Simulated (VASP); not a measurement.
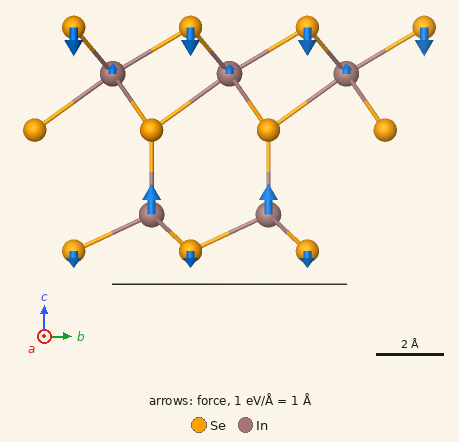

Starting geometry of a free-standing layer of In2Se3 (a generated structure, set up in P3m1) with the computed forces as blue arrows. A ball-and-stick model of the 2 × 2 repeat of the cell, outlined in the plane, without the vacuum, seen along the a axis.

The run lets cell and atoms move.

Computed with Kohn-Sham DFT of a periodic cell, LDA, VASP PAW LDA potentials, recommended (VASP 6.6.1).

Input file:
```
PREC = Accurate
ENCUT = 600
EDIFF = 1E-7
ISMEAR = 0
SIGMA = 0.03
LREAL = F
LASPH = T
NELM = 120
ALGO = Fast
ISIF = 3
LWAVE = F
LCHARG = F
IBRION = 2
NSW = 60
EDIFFG = -0.005
LATTICE_CONSTRAINTS = .TRUE. .TRUE. .FALSE.
KPAR = 2
```

Launched with:
```bash
cat potpaw_LDA.64/Se/POTCAR potpaw_LDA.64/In_d/POTCAR > POTCAR
mpirun -np 2 vasp_std > vasp.out
```

### Is this structure relaxed? If not, where do the atoms go?

It isn't relaxed: the largest force vector, on an In atom, is 0.93 eV/Å. The atoms end up moving mostly along the starting forces (cosine between the two patterns 0.93). The energy falls by 30.9 meV per atom in 15 geometry steps. The largest force component goes from 0.93 to 0.004 eV/Å. An In atom moves most relative to the cell and the layer's centre: 0.100 Å along the normal (+c). By element the largest moves are In 0.100 Å, Se 0.097 Å. In the plane the drawn cell goes a 8.140 → 7.967 Å (−2.1 %), b 8.140 → 7.967 Å (−2.1 %). Near-neighbour distances that change, for instance: In–Se 2.735 → 2.649 Å, In–Se 2.900 → 2.826 Å, In–Se 2.550 → 2.498 Å, In–Se 2.595 → 2.613 Å. Among the angles between lasting bonds that change: In–Se–In 103.3° → 99.3°, Se–In–Se 103.3° → 99.3°, Se–In–Se 115.1° → 118.3°.

Run time: the LDA cell relaxation behind this (5 atoms in its input) took 41 min of wall time on 2 MPI ranks of Intel Xeon Platinum 8488C (Sapphire Rapids). The host was shared with other jobs.
